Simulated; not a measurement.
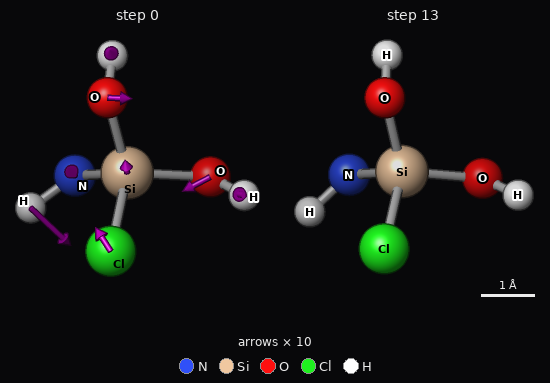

The structure of SiNH₃O₂Cl (multiplicity 2) before (left) and after (right) a relaxation, at one scale. The purple arrows give the displacements, magnified 10 times.

The picture is a ball-and-stick view, seen at a tilt.

The start comes from PBE-D4/def2-SVP.

Theory: UKS PBE0-D4/def2-TZVP.

Input file:
```yaml
crystal:
  periodic: [false, false, false]
  atoms:
    - {symbol: N, position_ang: [-0.873431, 0.649107, 1.258074]}
    - {symbol: Si, position_ang: [0.038098, 0.086811, -0.122123]}
    - {symbol: O, position_ang: [1.589513, -0.132617, 0.433181]}
    - {symbol: O, position_ang: [-0.697447, -1.316725, -0.650204]}
    - {symbol: Cl, position_ang: [0.074758, 1.306132, -1.806253]}
    - {symbol: H, position_ang: [-1.531232, 1.418208, 1.031137]}
    - {symbol: H, position_ang: [2.280699, -0.078633, -0.249767]}
    - {symbol: H, position_ang: [-0.788858, -1.989383, 0.050055]}
basis:
  gaussian: {orbitals: def2-TZVP}
magnetization: {spin_polarized: true, initial_magnetization: 1}
hamiltonian: {xc: pbe0, dispersion: d4}
relax: {f_tol: 0.005, max_steps: 150}
```

Command:
```bash
dft run in.yaml --threads 4 --pin off --events-out ev --progress --plain --max-ram 10444MiB
```

Q: Summarise the run.

A: After 12 accepted moves (13 points after the start) the energy has fallen by 1.95 kcal/mol. Largest force component: 0.88 eV/Å at the start, 0.0027 eV/Å at the end. The line search rejected the trial step at point 12 of the run, counted from 0. H6 moves most after the best rigid fit: 0.12 Å. By element the largest moves are H 0.12 Å, O 0.06 Å, Cl 0.06 Å, N 0.05 Å, Si 0.03 Å. Some distances before and after: Si2–O4 1.670 → 1.628 Å, Si2–O3 1.662 → 1.625 Å, Si2–Cl5 2.080 → 2.048 Å, N1–H6 1.037 → 1.020 Å. Among the angles between lasting bonds that change: Si2–O4–H8 113.2° → 116.6°, Si2–O3–H7 114.9° → 118.0°, Si2–N1–H6 113.4° → 116.3°. Cost: 66 s on 4 threads of Arm Neoverse V1 (shared host).
